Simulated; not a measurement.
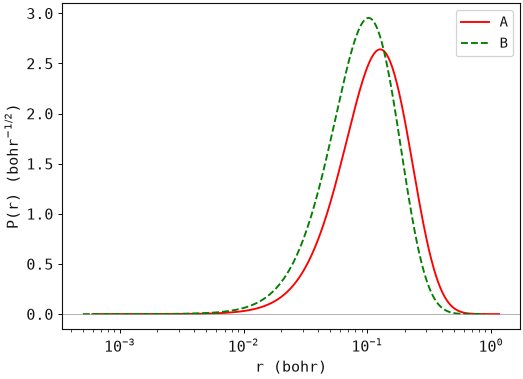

Two nuclei with the same 44 electrons, [Kr] 4d8 (high spin), were computed: Fm⁵⁶⁺; Po⁴⁰⁺. Level of theory: scalar-relativistic Kohn-Sham, r2SCAN, spin-polarised, spherical densities, finite nucleus. Computed with the in-house radial solver.

The plot shows P(r) = r R(r) of the 3d down orbital in both runs (large components where relativistic).

Question: Which curve belongs to which run?

Answer: A is Po⁴⁰⁺ (⟨r⟩ = 0.153 bohr, eigenvalue −4424 eV); B is Fm⁵⁶⁺ (⟨r⟩ = 0.123 bohr, eigenvalue −7494 eV). The larger nuclear charge pulls the orbital in.

Two timed runs behind this took 0.14 s of wall time each, on one thread (processor not recorded).
